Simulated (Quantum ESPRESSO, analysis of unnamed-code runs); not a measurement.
# C (Fd-3m):NV, the line between charges 0/−1 (Quantum ESPRESSO)

How strongly does a change of charge (0/−1) at NV couple to the lattice of C (Fd-3m)? Model: a cell of 216 host atoms with 1 site emptied and 1 N put on a site of the host.

Method: Quantum ESPRESSO plane-wave DFT, PBE, GBRV 1.5 PBE potentials; two charge states of a defect supercell and the line between their minima, in Quantum ESPRESSO 7.5.

### Step 1. Starting point

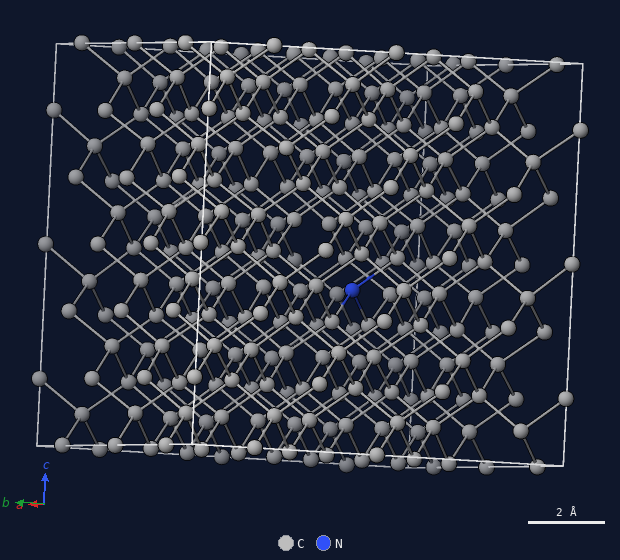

The cell as given, from a free direction (carbon light grey, nitrogen blue). Some periodic images of atoms are drawn too.

The cell holds 215 atoms: 214 C and 1 N. Cell: a = 10.713 Å, b = 10.713 Å, c = 10.713 Å, α = 90.0°, β = 90.0°, γ = 90.0°. It derives from C. Nearest the centre at fractional (0.417, 0.417, 0.417): C107 at 1.52 Å, C106 at 1.53 Å, N105 at 1.55 Å, C108 at 1.57 Å, C102 at 2.50 Å, C86 at 2.51 Å, C78 at 2.52 Å, C111 at 2.52 Å.

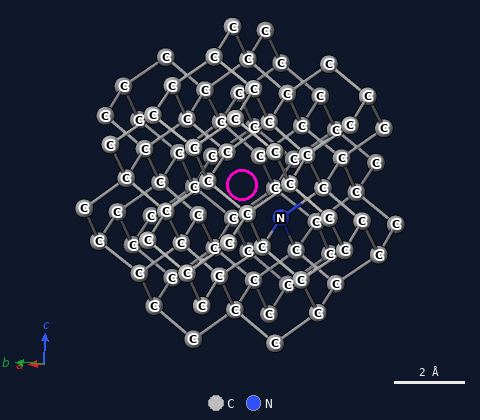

The atoms within 5 Å of the centre. A ring marks the centre wherever it is empty.

The host's cell was relaxed beforehand at this level; the supercell's shortest repeat is 10.7 Å, and it is sampled at the zone centre.

### Step 2. Relaxation at charge 0

Each charge is relaxed from slightly displaced atoms, without symmetry and at a held total moment; a net charge is offset by a uniform background.

File pw.in:

```
&CONTROL
  calculation = 'relax'
  prefix = 'pwscf'
  outdir = './tmp'
  pseudo_dir = './pseudo'
  tprnfor = .true.
  disk_io = 'low'
  nstep = 90
  forc_conv_thr = 0.00047
  etot_conv_thr = 0.0001
/
&SYSTEM
  ibrav = 0
  A = 10.71283826
  nat = 215
  ntyp = 2
  ecutwfc = 45
  ecutrho = 360
  nbnd = 439
  occupations = 'smearing'
  smearing = 'fd'
  degauss = 0.00073499
  nspin = 2
  starting_magnetization(1) = 0.125
  starting_magnetization(2) = 0.1
  tot_magnetization = 1
  nosym = .true.
/
&ELECTRONS
  conv_thr = 2d-07
  electron_maxstep = 100
  mixing_beta = 0.3
/
&IONS
  ion_dynamics = 'bfgs'
/
ATOMIC_SPECIES
C     12.0110 c_pbe_v1.2.uspp.F.UPF
N     14.0070 n_pbe_v1.2.uspp.F.UPF
CELL_PARAMETERS alat
   1.0000000001    0.0000000000    0.0000000000
   0.0000000000    1.0000000001    0.0000000000
   0.0000000000    0.0000000000    1.0000000001
ATOMIC_POSITIONS alat
C      0.0000017224    0.0004183003   -0.0003838449
C     -0.0012469970    0.1660300416    0.1652781739
[... 13 atom lines left out ...]
C      0.2478337048    0.2512032983    0.4168337849
[... 14 atom lines left out ...]
C      0.2499661944    0.4176025266    0.2495241184
[... 3 atom lines left out ...]
C      0.1668963716    0.3364764173    0.4988354303
C      0.1657930276    0.5002876044    0.3340236452
C      0.0830863315    0.4163783253    0.4176502477
[... 1 atom line left out ...]
C      0.2500494083    0.4151901888    0.5836971573
C      0.2487986987    0.5846944107    0.4169365474
[... 37 atom lines left out ...]
C      0.4155703541    0.2504985602    0.2504757226
[... 3 atom lines left out ...]
C      0.3334468248    0.1662596083    0.5016166161
[... 1 atom line left out ...]
C      0.4972433124    0.1621140379    0.3325910716
C      0.4185339028    0.0833993101    0.4150248809
C      0.4153495089    0.2515830724    0.5835540405
[... 1 atom line left out ...]
C      0.5844610536    0.2507736988    0.4169686941
[... 9 atom lines left out ...]
C      0.3355303784    0.5013502478    0.1679504274
C      0.5009365844    0.3334875622    0.1669683920
[... 1 atom line left out ...]
C      0.4187835140    0.4174447349    0.0832514781
C      0.4158554082    0.5824442154    0.2522440902
C      0.5840427915    0.4167612503    0.2495152800
[... 1 atom line left out ...]
N      0.3327837070    0.3330151508    0.3330238435
C      0.3334867862    0.4977694835    0.4996703978
C      0.4988036847    0.3345719197    0.4989210161
C      0.5008079746    0.5021345008    0.3328942393
C      0.4158243462    0.5836013748    0.5833304924
C      0.5819420825    0.4173120411    0.5861554371
C      0.5829719278    0.5830492683    0.4152035642
C      0.3337801176    0.3315873308    0.6651167539
[... 2 atom lines left out ...]
C      0.5027335207    0.4997245431    0.6658363464
C      0.4147718872    0.4167250645    0.7520710818
[... 5 atom lines left out ...]
C      0.5000781454    0.6643057817    0.1672098800
[... 5 atom lines left out ...]
C      0.3317209887    0.6668295861    0.3317218367
[... 1 atom line left out ...]
C      0.4993362397    0.6673870928    0.4998150778
[... 1 atom line left out ...]
C      0.4146449844    0.7511121910    0.4163989010
[... 43 atom lines left out ...]
C      0.6665211653    0.3336833923    0.3330771827
C      0.6656483729    0.4986726773    0.4996677688
[... 2 atom lines left out ...]
C      0.7491368148    0.4162545160    0.4137608916
[... 34 atom lines left out ...]
C      0.9157443710    0.9145349799    0.7514540685
K_POINTS gamma
```

Launch:

```bash
OMP_NUM_THREADS=1 mpirun -n 8 pw.x -in pw.in > pw.out
```

The log of the run:

```text
[shortened: banners, details of potentials and solvers, and blank lines are left out]
     gamma-point specific algorithms are used
     one sub-group per band group will be used
     scalapack distributed-memory algorithm (size of sub-group:  2*  2 procs)
     bravais-lattice index     =            0
     lattice parameter (alat)  =      20.2443  a.u.
     unit-cell volume          =    8296.7928 (a.u.)^3
     number of atoms/cell      =          215
     number of atomic types    =            2
     number of electrons       =       861.00 (up: 431.00, down: 430.00)
     number of Kohn-Sham states=          439
     kinetic-energy cutoff     =      45.0000  Ry
     charge density cutoff     =     360.0000  Ry
     scf convergence threshold =      2.0E-07
     mixing beta               =       0.3000
     number of iterations used =            8  plain     mixing
     energy convergence thresh.=      1.0E-04
     force convergence thresh. =      4.7E-04
     Exchange-correlation= SLA  PW   PBE  PBE
                           (   1   4   3   4   0   0   0)
     nstep                     =           90
     crystal axes: (cart. coord. in units of alat)
               a(1) = (   1.000000   0.000000   0.000000 )
               a(2) = (   0.000000   1.000000   0.000000 )
               a(3) = (   0.000000   0.000000   1.000000 )
     PseudoPot. # 1 for C  read from file:
     c_pbe_v1.2.uspp.F.UPF
     Pseudo is Ultrasoft + core correction, Zval =  4.0
     PseudoPot. # 2 for N  read from file:
     n_pbe_v1.2.uspp.F.UPF
     Pseudo is Ultrasoft + core correction, Zval =  5.0
     atomic species   valence    mass     pseudopotential
     C                 4.00    12.01100     C ( 1.00)
     N                 5.00    14.00700     N ( 1.00)
     Starting magnetic structure
     atomic species   magnetization
     C               0.125
     N               0.100
     No symmetry found
     site n.     atom                  positions (alat units)
         1        C      tau(   1) = (   0.0000017   0.0004183  -0.0003838  )
         2        C      tau(   2) = (  -0.0012470   0.1660300   0.1652782  )
         3        C      tau(   3) = (   0.1667509   0.0018766   0.1659775  )
         4        C      tau(   4) = (   0.1657979   0.1673525   0.0004997  )
[...]
number of k points=     1  Fermi-Dirac smearing, width (Ry)=  0.0007
                       cart. coord. in units 2pi/alat
        k(    1) = (   0.0000000   0.0000000   0.0000000), wk =   1.0000000
     Dense  grid:   478770 G-vectors     FFT dimensions: ( 125, 125, 125)
     Smooth grid:   169138 G-vectors     FFT dimensions: (  90,  90,  90)
     Generating pointlists ...
     new r_m :   0.0570 (alat units)  1.1534 (a.u.) for type    1
     new r_m :   0.0590 (alat units)  1.1950 (a.u.) for type    2
     starting charge     860.9913, renormalised to     861.0000
     Self-consistent Calculation
     iteration #  1     ecut=    45.00 Ry     beta= 0.30
     total energy              =   -2476.88150229 Ry
     estimated scf accuracy    <      12.82279519 Ry
     total magnetization       =     1.00 Bohr mag/cell
     absolute magnetization    =     2.35 Bohr mag/cell
     iteration #  2     ecut=    45.00 Ry     beta= 0.30
     total energy              =   -2475.65274715 Ry
     estimated scf accuracy    <       5.47779636 Ry
     total magnetization       =     1.00 Bohr mag/cell
[...]
c_bands:  1 eigenvalues not converged
     c_bands:  1 eigenvalues not converged
[...]
[... 80 further cycles ...]
[...]
iteration #  7     ecut=    45.00 Ry     beta= 0.30
     total energy              =   -2476.48482976 Ry
     estimated scf accuracy    <          2.9E-09 Ry
     total magnetization       =     1.00 Bohr mag/cell
     absolute magnetization    =     2.20 Bohr mag/cell
     iteration #  8     ecut=    45.00 Ry     beta= 0.30
     Magnetic moment per site  (integrated on atomic sphere of radius R)
     atom   1 (R=0.057)  charge=  1.8232  magn=  0.0001
     atom   2 (R=0.057)  charge=  1.8243  magn=  0.0001
     atom   3 (R=0.057)  charge=  1.8244  magn=  0.0001
     atom   4 (R=0.057)  charge=  1.8239  magn=  0.0000
[...]
End of self-consistent calculation
 ------ SPIN UP ------------
          k = 0.0000 0.0000 0.0000 ( 21190 PWs)   bands (ev):
    -8.2377  -7.4450  -7.2123  -7.2120  -7.2011  -7.1956  -7.1257  -6.5850
    -6.2126  -6.2124  -6.2093  -6.2085  -6.2068  -6.2059  -6.1971  -6.1819
    -6.1781  -6.1640  -6.0073  -5.4556  -5.2271  -5.2196  -5.2182  -5.2066
    -5.2042  -5.1971  -5.0677  -4.4520  -4.2232  -4.2196  -4.2055  -4.1985
[...]
------ SPIN DOWN ----------
          k = 0.0000 0.0000 0.0000 ( 21190 PWs)   bands (ev):
    -8.2336  -7.4400  -7.2113  -7.2105  -7.1975  -7.1901  -7.1161  -6.5804
    -6.2126  -6.2102  -6.2096  -6.2068  -6.2060  -6.1986  -6.1891  -6.1794
    -6.1648  -6.1636  -5.9904  -5.4512  -5.2214  -5.2175  -5.2127  -5.2024
    -5.1971  -5.1926  -5.0554  -4.4441  -4.2196  -4.2164  -4.1993  -4.1906
[...]
the spin up/dw Fermi energies are    14.7098   14.7098 ev
!    total energy              =   -2476.48482976 Ry
     estimated scf accuracy    <          1.4E-09 Ry
     smearing contrib. (-TS)   =       0.00000000 Ry
     internal energy E=F+TS    =   -2476.48482976 Ry
     The total energy is F=E-TS. E is the sum of the following terms:
     one-electron contribution =     839.84633468 Ry
     hartree contribution      =     217.34777121 Ry
     xc contribution           =    -793.33872222 Ry
     ewald contribution        =   -2740.34021343 Ry
     total magnetization       =     1.00 Bohr mag/cell
     absolute magnetization    =     2.20 Bohr mag/cell
     convergence has been achieved in   8 iterations
     Forces acting on atoms (cartesian axes, Ry/au):
     atom    1 type  1   force =    -0.00030599   -0.00031750   -0.00024744
     atom    2 type  1   force =     0.00017489   -0.00006596   -0.00020188
     atom    3 type  1   force =    -0.00010122    0.00011798   -0.00016658
     atom    4 type  1   force =    -0.00010934   -0.00014053    0.00000818
[...]
Total force =     0.004015     Total SCF correction =     0.000026
     Energy error            =      4.1E-05 Ry
     Gradient error          =      7.1E-04 Ry/Bohr
     number of scf cycles    =   9
     number of bfgs steps    =   8
     energy             old  =   -2476.4847883553 Ry
     energy             new  =   -2476.4848297633 Ry
     CASE: energy            _new < energy            _old
     new trust radius        =       0.0023484247 bohr
     new conv_thr            =       0.0000000020 Ry
ATOMIC_POSITIONS (alat)
C               -0.0004710887       -0.0002366944       -0.0002269563
C               -0.0009061042        0.1662342460        0.1662189036
C                0.1659871119       -0.0006370457        0.1662288892
C                0.1660674258        0.1663157004       -0.0006587829
[...]
Generating pointlists ...
     Self-consistent Calculation
     iteration #  1     ecut=    45.00 Ry     beta= 0.30
     total energy              =   -2476.48485020 Ry
     estimated scf accuracy    <       0.00000781 Ry
     total magnetization       =     1.00 Bohr mag/cell
     absolute magnetization    =     2.20 Bohr mag/cell
     iteration #  2     ecut=    45.00 Ry     beta= 0.30
     total energy              =   -2476.48484978 Ry
     estimated scf accuracy    <       0.00000264 Ry
     total magnetization       =     1.00 Bohr mag/cell
[...]
iteration #  6     ecut=    45.00 Ry     beta= 0.30
     total energy              =   -2476.48485021 Ry
     estimated scf accuracy    <          5.0E-09 Ry
     total magnetization       =     1.00 Bohr mag/cell
     absolute magnetization    =     2.20 Bohr mag/cell
     iteration #  7     ecut=    45.00 Ry     beta= 0.30
     Magnetic moment per site  (integrated on atomic sphere of radius R)
     atom   1 (R=0.057)  charge=  1.8232  magn=  0.0001
     atom   2 (R=0.057)  charge=  1.8242  magn=  0.0001
     atom   3 (R=0.057)  charge=  1.8243  magn=  0.0001
     atom   4 (R=0.057)  charge=  1.8238  magn=  0.0000
[...]
End of self-consistent calculation
 ------ SPIN UP ------------
          k = 0.0000 0.0000 0.0000 ( 21190 PWs)   bands (ev):
    -8.2377  -7.4457  -7.2118  -7.2115  -7.2011  -7.1955  -7.1263  -6.5858
    -6.2122  -6.2119  -6.2090  -6.2083  -6.2067  -6.2056  -6.1967  -6.1817
    -6.1783  -6.1642  -6.0080  -5.4559  -5.2271  -5.2194  -5.2180  -5.2066
    -5.2041  -5.1969  -5.0674  -4.4519  -4.2233  -4.2196  -4.2054  -4.1984
[...]
------ SPIN DOWN ----------
          k = 0.0000 0.0000 0.0000 ( 21190 PWs)   bands (ev):
    -8.2336  -7.4408  -7.2108  -7.2100  -7.1974  -7.1901  -7.1166  -6.5812
    -6.2122  -6.2097  -6.2094  -6.2063  -6.2054  -6.1984  -6.1889  -6.1792
    -6.1649  -6.1640  -5.9910  -5.4515  -5.2213  -5.2174  -5.2126  -5.2024
    -5.1969  -5.1925  -5.0551  -4.4440  -4.2197  -4.2164  -4.1991  -4.1906
[...]
the spin up/dw Fermi energies are    14.7099   14.7099 ev
!    total energy              =   -2476.48485022 Ry
     estimated scf accuracy    <          1.4E-09 Ry
     smearing contrib. (-TS)   =       0.00000000 Ry
     internal energy E=F+TS    =   -2476.48485022 Ry
     The total energy is F=E-TS. E is the sum of the following terms:
     one-electron contribution =     839.87937760 Ry
     hartree contribution      =     217.33194466 Ry
     xc contribution           =    -793.33743655 Ry
     ewald contribution        =   -2740.35873592 Ry
     total magnetization       =     1.00 Bohr mag/cell
     absolute magnetization    =     2.20 Bohr mag/cell
     convergence has been achieved in   7 iterations
     Forces acting on atoms (cartesian axes, Ry/au):
     atom    1 type  1   force =    -0.00003539   -0.00000991   -0.00008746
     atom    2 type  1   force =     0.00021220   -0.00003496   -0.00005787
     atom    3 type  1   force =    -0.00007722    0.00001118   -0.00005901
     atom    4 type  1   force =     0.00001402   -0.00002211    0.00010675
[...]
Total force =     0.002875     Total SCF correction =     0.000034
     Energy error            =      2.0E-05 Ry
     Gradient error          =      3.3E-04 Ry/Bohr
     bfgs converged in  10 scf cycles and   9 bfgs steps
     (criteria: energy <  1.0E-04 Ry, force <  4.7E-04 Ry/Bohr)
     End of BFGS Geometry Optimization
     Final energy             =   -2476.4848502223 Ry
Begin final coordinates
ATOMIC_POSITIONS (alat)
C               -0.0004710887       -0.0002366944       -0.0002269563
C               -0.0009061042        0.1662342460        0.1662189036
C                0.1659871119       -0.0006370457        0.1662288892
C                0.1660674258        0.1663157004       -0.0006587829
[...]
End final coordinates
   JOB DONE.
```

Wall time 31 min (8 MPI ranks of Arm Neoverse V1, shared host); peak memory 6.7 GiB; 4.1 h of CPU time.

The steps of the relaxation:

```csv
step,energy less that of the first step (eV)
0,0.0000
1,-3.1466
2,-3.6492
3,-3.7655
4,-3.7939
5,-3.8023
6,-3.8055
7,-3.8069
8,-3.8075
9,-3.8078
```

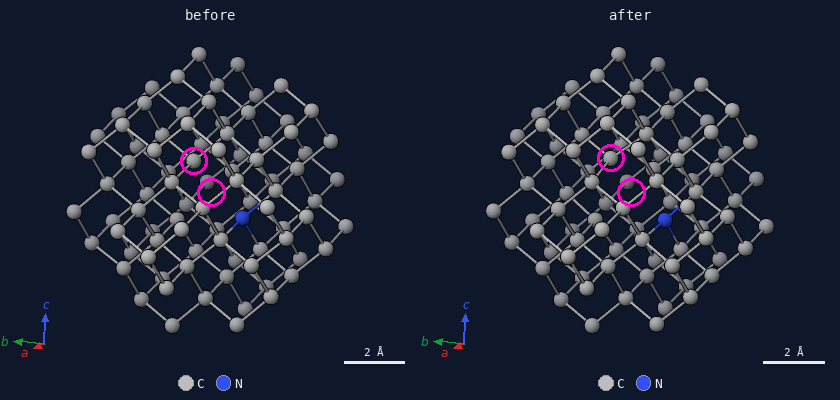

Before and after: the atoms that start within 5 Å of the centre. C106, which moves most, is ringed if it is among them. A ring with no atom in it marks the empty centre.

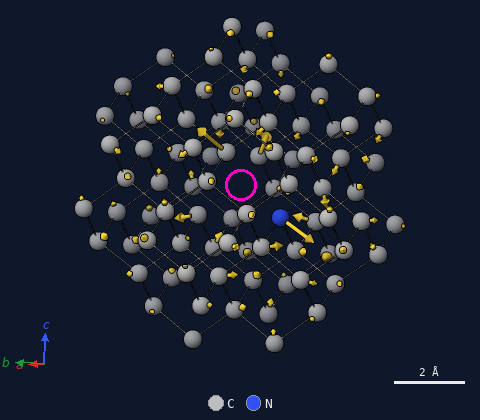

Displacements in the relaxation near the centre, exaggerated; the longest in the cell stands for 0.15 Å. A ring marks the centre wherever it is empty.

The atoms that moved most (Å):

```csv
atom,dx,dy,dz,length
C106,-0.062,0.122,0.064,0.151
C107,0.108,-0.070,0.071,0.147
N105,-0.077,-0.077,-0.069,0.128
C108,0.054,0.042,-0.012,0.069
C84,0.010,0.059,0.014,0.061
C31,-0.006,-0.054,0.007,0.055
C79,-0.043,0.027,-0.013,0.052
C16,0.015,-0.018,-0.045,0.051
```

Levels next to the filling edge at the end (bands from 1, the run's own zero):

```csv
spin,band,energy (eV),filled by count
up,427,12.859,yes
up,428,12.995,yes
up,429,13.045,yes
up,430,13.616,yes
up,431,14.274,yes
up,432,15.080,no
up,433,17.345,no
up,434,17.355,no
up,435,17.363,no
up,436,17.409,no
down,426,11.844,yes
down,427,12.903,yes
down,428,13.051,yes
down,429,13.064,yes
down,430,13.697,yes
down,431,15.155,no
down,432,15.760,no
down,433,17.348,no
down,434,17.358,no
down,435,17.370,no
```

First to last step the energy falls by 3.808 eV; the largest move, 0.15 Å, is that of C106.

(Part 1 of 2 ends here.)

[Logs are printed without paths, hosts, clocks, repeated set-up lines and the standing remarks that a program may print on its own settings, such as how far it seeks lower states.]

[Hosts, paths, dates, database ids (printed as entryN), source tags and the programs' standing remarks are cut or masked in the printed files.]
